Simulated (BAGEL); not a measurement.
**One shape, several levels: singlet SiNH3ClO+**

Wanted: a comparison of 6 runs (HF/STO-3G, HF/3-21G, B3LYP/6-31G*, B3LYP/cc-pVDZ, PBE0/cc-pVDZ, RI-MP2/cc-pVDZ) of singlet SiNH3ClO+. 

The results are computed with BAGEL 1.2.2.

2 further runs of the same task are left out: 2 set aside as unsound or not needed.

## (1) The structure to begin with

SiNH3ClO+ has 7 atoms, charge +1, and is taken as a singlet. As SMILES of the parent species, `N[Si](O)Cl`. The coordinates come from a PBE0-D4/def2-TZVP relaxation. This is one conformer, not always the lowest. That shape belongs to the parent species and isn't relaxed for this state.

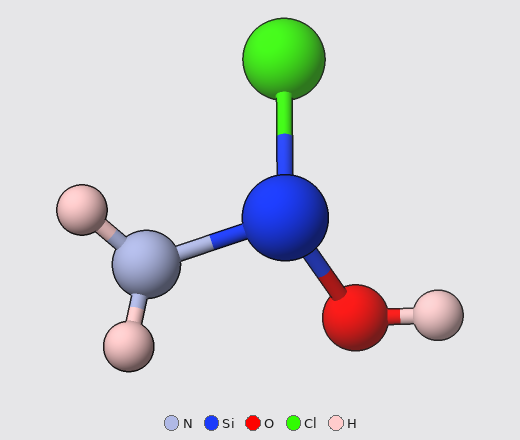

The structure, seen from a chosen angle (nitrogen light blue, silicon blue, oxygen red, chlorine green, hydrogen pink).

## (2) The energy at HF/STO-3G (density fitting with qzvpp-jkfit) (run 1)

calc.json reads:

```json
{ "bagel" : [

{
  "title" : "molecule",
  "basis" : "sto-3g",
  "df_basis" : "qzvpp-jkfit",
  "angstrom" : "true",
  "geometry" : [
    { "atom" : "N", "xyz" : [      -0.447500,       1.069800,       0.302600 ] },
    { "atom" : "Si", "xyz" : [       0.431300,      -0.174700,      -0.456100 ] },
    { "atom" : "O", "xyz" : [       0.600600,      -1.333300,       0.697400 ] },
    { "atom" : "Cl", "xyz" : [      -0.699600,      -0.791500,      -2.082600 ] },
    { "atom" : "H", "xyz" : [      -0.895900,       1.786700,      -0.243500 ] },
    { "atom" : "H", "xyz" : [      -0.176100,       1.392700,       1.217800 ] },
    { "atom" : "H", "xyz" : [       1.248400,      -2.017700,       0.518600 ] }
  ]
},

{
  "title" : "hf",
  "charge" : 1
},

{
  "title" : "print",
  "file" : "orbitals.molden",
  "orbitals" : "true"
}

]}
```

Command:

```sh
BAGEL_NUM_THREADS=1 BAGEL calc.json > calc.out
```

What it wrote:

```text
* using 1 threads per process

  ===============================================================
  ===============================================================

  *** Geometry ***

  { "atom" : "N", "xyz" : [     -0.845652,      2.021629,      0.571831 ] },
  { "atom" : "Si", "xyz" : [      0.815039,     -0.330135,     -0.861904 ] },
  { "atom" : "O", "xyz" : [      1.134970,     -2.519572,      1.317895 ] },
  { "atom" : "Cl", "xyz" : [     -1.322052,     -1.495718,     -3.935544 ] },
  { "atom" : "H", "xyz" : [     -1.693006,      3.376374,     -0.460148 ] },
  { "atom" : "H", "xyz" : [     -0.332781,      2.631822,      2.301308 ] },
  { "atom" : "H", "xyz" : [      2.359134,     -3.812900,      0.980012 ] },

  Number of auxiliary basis functions:      464

  Since a DF basis is specified, we compute 2- and 3-index integrals:
    o Being stored without compression. Storage requirement is 0.004 GB

  Number of basis functions:       31
  Number of electrons      :       49

    * METHOD: MOLECULE                             0.13

  *** RHF ***

  === Nuclear Repulsion ===
   215.5121259053

      * DIIS with orbital gradients will be used.

  === RHF iteration (sto-3g) ===
      0       -869.23002560          0.01713418           0.02
      1       -869.33598405          0.00745863           0.02
      2       -869.35151945          0.00099978           0.02
[... 11 lines of this table left out ...]
     14       -869.35216898          0.00000001           0.02
    * SCF iteration converged.

    * Permanent dipole moment:
           (   -1.857071,    -1.014638,    -0.873650) a.u.

    * METHOD: HF                                   0.35

    * METHOD: PRINT                                0.00

  ===============================================================
```

Wall time 0.64 s (1 thread of Arm Neoverse V2, shared host); peak memory 0.08 GiB.

## (3) A single-point energy at HF/3-21G (density fitting with qzvpp-jkfit) (run 2)

hf.json reads:

```json
{ "bagel" : [

{
  "title" : "molecule",
  "basis" : "3-21g",
  "df_basis" : "qzvpp-jkfit",
  "angstrom" : true,
  "geometry" : [
    { "atom" : "N", "xyz" : [      -0.447500,       1.069800,       0.302600 ] },
    { "atom" : "Si", "xyz" : [       0.431300,      -0.174700,      -0.456100 ] },
    { "atom" : "O", "xyz" : [       0.600600,      -1.333300,       0.697400 ] },
    { "atom" : "Cl", "xyz" : [      -0.699600,      -0.791500,      -2.082600 ] },
    { "atom" : "H", "xyz" : [      -0.895900,       1.786700,      -0.243500 ] },
    { "atom" : "H", "xyz" : [      -0.176100,       1.392700,       1.217800 ] },
    { "atom" : "H", "xyz" : [       1.248400,      -2.017700,       0.518600 ] }
  ]
},

{
  "title" : "hf",
  "charge" : 1
},

{
  "title" : "print",
  "file" : "orbitals.molden",
  "orbitals" : true
}

]}
```

Command:

```sh
BAGEL_NUM_THREADS=1 BAGEL hf.json > hf.out
```

What it wrote:

```text
* using 1 threads per process

  ===============================================================
  ===============================================================

  *** Geometry ***

  { "atom" : "N", "xyz" : [     -0.845652,      2.021629,      0.571831 ] },
  { "atom" : "Si", "xyz" : [      0.815039,     -0.330135,     -0.861904 ] },
  { "atom" : "O", "xyz" : [      1.134970,     -2.519572,      1.317895 ] },
  { "atom" : "Cl", "xyz" : [     -1.322052,     -1.495718,     -3.935544 ] },
  { "atom" : "H", "xyz" : [     -1.693006,      3.376374,     -0.460148 ] },
  { "atom" : "H", "xyz" : [     -0.332781,      2.631822,      2.301308 ] },
  { "atom" : "H", "xyz" : [      2.359134,     -3.812900,      0.980012 ] },

  Number of auxiliary basis functions:      464

  Since a DF basis is specified, we compute 2- and 3-index integrals:
    o Being stored without compression. Storage requirement is 0.009 GB

  Number of basis functions:       50
  Number of electrons      :       49

    * METHOD: MOLECULE                             0.13

  *** RHF ***

  === Nuclear Repulsion ===
   215.5121259053

      * DIIS with orbital gradients will be used.

  === RHF iteration (3-21g) ===
      0       -874.62101955          0.02832961           0.03
      1       -874.75197431          0.01894422           0.03
      2       -874.81489910          0.00149931           0.03
[... 12 lines of this table left out ...]
     15       -874.81601462          0.00000001           0.03
    * SCF iteration converged.

    * Permanent dipole moment:
           (   -1.896506,    -1.147556,    -0.594858) a.u.

    * METHOD: HF                                   0.56

    * METHOD: PRINT                                0.00

  ===============================================================
```

It took 0.87 s on 1 thread of Arm Neoverse V2, shared host; peak memory 0.08 GiB.

## (4) The energy at B3LYP/6-31G(d) (density fitting with qzvpp-jkfit, spherical functions) (run 3)

job.json reads:

```json
{ "bagel": [

{
  "title": "molecule",
  "basis": "6-31gs.json",
  "df_basis": "qzvpp-jkfit",
  "angstrom": true,
  "geometry": [
    { "atom": "N", "xyz": [      -0.447500,       1.069800,       0.302600 ] },
    { "atom": "Si", "xyz": [       0.431300,      -0.174700,      -0.456100 ] },
    { "atom": "O", "xyz": [       0.600600,      -1.333300,       0.697400 ] },
    { "atom": "Cl", "xyz": [      -0.699600,      -0.791500,      -2.082600 ] },
    { "atom": "H", "xyz": [      -0.895900,       1.786700,      -0.243500 ] },
    { "atom": "H", "xyz": [      -0.176100,       1.392700,       1.217800 ] },
    { "atom": "H", "xyz": [       1.248400,      -2.017700,       0.518600 ] }
  ]
},

{ "title": "ks", "xc_func": "b3lyp", "charge": 1 },

{ "title": "print", "file": "orbitals.molden", "orbitals": true }

]}
```

The basis set 6-31G* is read from a file made from the Basis Set Exchange's data (not shown).

Command:

```sh
BAGEL_NUM_THREADS=1 BAGEL job.json > job.out
```

What it wrote:

```text
* using 1 threads per process

  ===============================================================
  ===============================================================

  *** Geometry ***

[... 20 lines left out ...]
    * Removing 12345 points whose weight is below 1.00e-10
[... 2 lines left out ...]
  === Nuclear Repulsion ===
   215.5121259053

       - DIIS with orbital gradients will be used.

  === KS iteration (b3lyp / 6-31gs.json) ===
      0       -855.52754349          0.14102161           0.24
      1       -826.59873702          0.16720493           0.21
      2       -842.56440580          0.12614464           0.22
[... 18 lines of this table left out ...]
     21       -881.24145979          0.00000000           0.22
    * SCF iteration converged.

    * Permanent dipole moment:
           (   -1.259216,    -0.925106,    -0.634930) a.u.

    * METHOD: KS                                   5.15

    * METHOD: PRINT                                0.01

  ===============================================================
```

It took 5.7 s on 1 thread of Arm Neoverse V2, shared host; peak memory 0.34 GiB.

Runs 4 to 5 aren't shown in full; the table further down has their settings and results.

## (5) A single-point energy at RI-MP2/cc-pVDZ (density fitting with qzvpp-jkfit) (run 6)

input.json reads:

```json
{ "bagel" : [

{
  "title" : "molecule",
  "basis" : "cc-pvdz.json",
  "df_basis" : "qzvpp-jkfit",
  "angstrom" : "true",
  "geometry" : [
    { "atom" : "N", "xyz" : [      -0.447500,       1.069800,       0.302600 ] },
    { "atom" : "Si", "xyz" : [       0.431300,      -0.174700,      -0.456100 ] },
    { "atom" : "O", "xyz" : [       0.600600,      -1.333300,       0.697400 ] },
    { "atom" : "Cl", "xyz" : [      -0.699600,      -0.791500,      -2.082600 ] },
    { "atom" : "H", "xyz" : [      -0.895900,       1.786700,      -0.243500 ] },
    { "atom" : "H", "xyz" : [      -0.176100,       1.392700,       1.217800 ] },
    { "atom" : "H", "xyz" : [       1.248400,      -2.017700,       0.518600 ] }
  ]
},

{ "title" : "hf", "charge" : 1 },

{ "title" : "mp2", "charge" : 1, "ncore" : 12 }

]}
```

The basis set cc-pVDZ is read from a file made from the Basis Set Exchange's data (not shown).

Command:

```sh
BAGEL_NUM_THREADS=1 BAGEL input.json > input.out
```

What it wrote:

```text
* using 1 threads per process

  ===============================================================
  ===============================================================

  *** Geometry ***

[... 31 lines left out ...]
    * SCF iteration converged.
[... 1 line left out ...]
    * Permanent dipole moment:
[... 2 lines left out ...]
    * METHOD: HF                                   0.93

  *** RHF ***

  === Nuclear Repulsion ===
   215.5121259053

      * DIIS with orbital gradients will be used.

  === RHF iteration (cc-pvdz.json) ===
      0       -879.29697010          0.00000000           0.05
    * SCF iteration converged.

    * Permanent dipole moment:
           (   -1.543774,    -0.946598,    -0.448680) a.u.

  === DF-MP2 calculation ===

    * freezing 12 orbitals
    * 3-index integral transformation done
    * assembly done

      MP2 correlation energy:   -0.5831682130      0.02

      MP2 total energy:       -879.8801383111

    * METHOD: MP2                                  0.13

  ===============================================================
```

Wall time 1.4 s (1 thread of Arm Neoverse V2, shared host); peak memory 0.11 GiB.

## (6) The series

| run | level | frozen core orbitals | energy (Eh) | HOMO energy (eV) | LUMO energy (eV) | HOMO–LUMO gap (eV) | wall time |
| --- | --- | --- | --- | --- | --- | --- | --- |
| 1 | HF/STO-3G (density fitting with qzvpp-jkfit) | – | -869.352169 | -16.18 | -4.74 | 11.44 | 0.64 s |
| 2 | HF/3-21G (density fitting with qzvpp-jkfit) | – | -874.816015 | -17.79 | -7.24 | 10.55 | 0.87 s |
| 3 | B3LYP/6-31G* (density fitting with qzvpp-jkfit, spherical functions) | – | -881.241460 | -14.20 | -10.22 | 3.99 | 5.7 s |
| 4 | B3LYP/cc-pVDZ (density fitting with qzvpp-jkfit) | – | -881.296498 | -14.18 | -10.13 | 4.05 | 6.3 s |
| 5 | PBE0/cc-pVDZ (density fitting with qzvpp-jkfit) | – | -880.850167 | -14.48 | -9.96 | 4.52 | 6.3 s |
| 6 | RI-MP2/cc-pVDZ (density fitting with qzvpp-jkfit) | 12 | -879.880138 | – | – | – | 1.4 s |

## (7) What came out

| quantity | value |
| --- | --- |
| run 6: total energy | -879.88014 Eh |
| run 6: correlation energy (12 core orbitals frozen) | -583.2 mEh |

In words: Over runs 1, 2, 3, 4, 5 the HOMO–LUMO gap runs from 3.99 eV (B3LYP/6-31G*) to 11.44 eV (HF/STO-3G). The two ends differ in method and basis. Totals of different functionals can't be ranked against each other. In run 1 the basis is minimal, so the values are rough. All runs together took 21 s, the longest 6.3 s.
